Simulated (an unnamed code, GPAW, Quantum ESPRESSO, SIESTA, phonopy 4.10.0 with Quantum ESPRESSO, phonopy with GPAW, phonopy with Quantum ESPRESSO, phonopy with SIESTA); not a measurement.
# LiY: heat capacity C_V against temperature, fitted and tested on a withheld row

System: LiY, 1 Y and 1 Li in the cell, space group Pm-3m. Cell as run: a = 3.627, b = 3.627, c = 3.627 Å, angles 90.0, 90.0, 90.0°, 2 atoms.

Method: DFT LDA, scalar-relativistic, plane waves, JTH PAW pseudopotentials (phonopy 4.10.0 with Quantum ESPRESSO 7.5). Settings shared by all rows: X LDA, P JTH PAW, cutoff 50 Ry, smearing width 0.00735 Ry, 5×5×5 k-mesh, own relaxed cell on, 2×2×2 supercell, displacement 0.03 Å, n displaced cells 2. These are harmonic frequencies at zero temperature: anharmonic shifts and linewidths and thermal expansion are left out. The q mesh stands for a supercell only 7.3 Å across, so branches between the solved wavevectors are rough.

Harmonic thermodynamic functions per atom, summed by phonopy over a mesh off the zone centre; melting is ignored.

The table, with one value held back:

```
temperature (K)  heat capacity C_V (J/mol-atom/K)
              0                              0.00
             50                              8.19
            100                             14.19
            200                             20.58
            300                             22.77
            400                                 ?
            500                             24.11
            600                             24.36
            700                             24.51
            800                             24.61
            900                             24.68
           1000                             24.73
```

Q: Fit the rows given and predict the heat capacity C_V at temperature = 400 K.

**Law.** At high temperature the harmonic heat capacity approaches 3R as C_V = 3R (1 − Θ²/20T² + b/T⁴), a parabola in 1/T², with Θ the second-moment Debye temperature. Only rows above 0.85 × 3R are used. In symbols, C_V = c0 + c1 w + c2 w², w = 10⁴/T², with heat capacity C_V in J/mol-atom/K.

**Fit.** Least squares on 7 rows gives c0 = 24.9428, c1 = -21.5201 and c2 = 17.6845.

```
temperature (K)         w  computed     fit  computed − fit
            300   0.11111     22.77  22.770           0.000
            500      0.04     24.11  24.110           0.000
            600  0.027778     24.36  24.359           0.001
            700  0.020408     24.51  24.511          -0.001
            800  0.015625     24.61  24.611          -0.001
            900  0.012346     24.68  24.680           0.000
           1000      0.01     24.73  24.729           0.001
```

The intercept, 24.94, stands against 3R = 24.94 J/(mol K). From the linear term, Θ = √(−20 × 10⁴ c1 / c0) = 415 K.

**Prediction.** At temperature = 400 K, w = 0.0625, so the law predicts 23.667 J/mol-atom/K. The computed value is 23.67 J/mol-atom/K, within one unit of its last digit of the prediction. The row lies between fitted rows, so this is an interpolation. The miss is of the size of the rounding of the printed values.

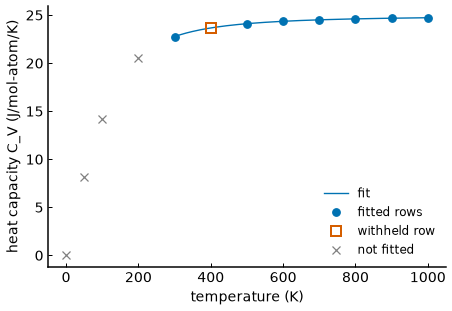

The rows, the fitted law and the withheld row.

Run time: 6.3 min on 4 threads of Arm Neoverse V2, shared host (Quantum ESPRESSO, forces on displaced supercells, LDA, LiY, 2 atoms in the unit cell, k-mesh 5×5×5, supercell 2×2×2).

[Host names and launcher messages were left out of these logs when they were recorded.]

[Logs are printed without paths, hosts, clocks, repeated set-up lines and the standing remarks that a program may print on its own settings, such as how far it seeks lower states.]

[Hosts, paths, dates, database ids (printed as entryN), source tags and the programs' standing remarks are cut or masked in the printed files.]
